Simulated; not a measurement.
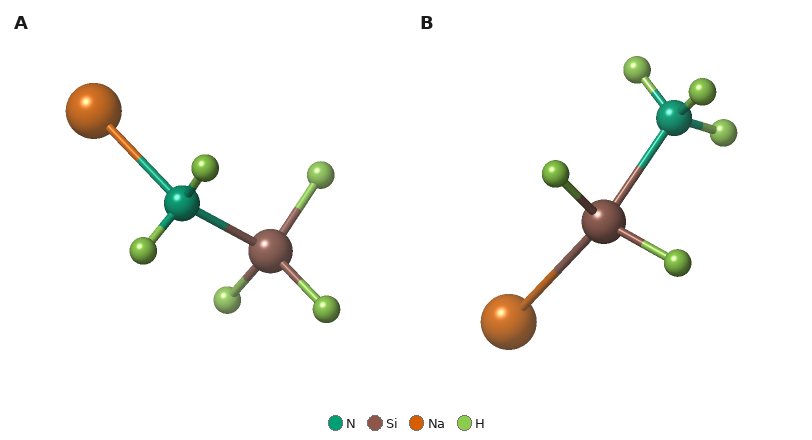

2 stationary structures of one formula. The species has charge +1 and is a spin singlet. Geometries: PBE0-D4/def2-TZVP. Electronic energies: RHF-CCSD(T) (frozen core)/def2-TZVPP, without zero-point energy. No frequency run is at hand to confirm each as a minimum. Each is one conformer, not always the lowest.

Which is lowest in energy, and by how much?

Answer. A is lowest (Cs); B lies 23.4 kcal/mol above it (Cs).

Give E(B) − E(A) in kcal/mol at these levels too: PBE0-D4/def2-TZVPP; PBE0-D4/def2-TZVP; B3LYP-D4/def2-TZVPP; PBE-D4/def2-TZVPP; r2SCAN-D4/def2-TZVPP; RHF-CCSD(T) (frozen core)/def2-TZVPP; ωB97M-V/def2-TZVPP.

```csv
level,E(B) − E(A) (kcal/mol)
PBE0-D4/def2-TZVPP,+20.5
PBE0-D4/def2-TZVP,+21.0
B3LYP-D4/def2-TZVPP,+22.5
PBE-D4/def2-TZVPP,+18.9
r2SCAN-D4/def2-TZVPP,+23.3
RHF-CCSD(T) (frozen core)/def2-TZVPP,+23.4
ωB97M-V/def2-TZVPP,+22.4
```

Timing: 14 timed runs behind this (inputs of 8 atoms) took 2 to 41 s of wall time each (median 4.4 s), on 2 threads of Arm Neoverse V1. The hosts were shared, and the program was a development build.
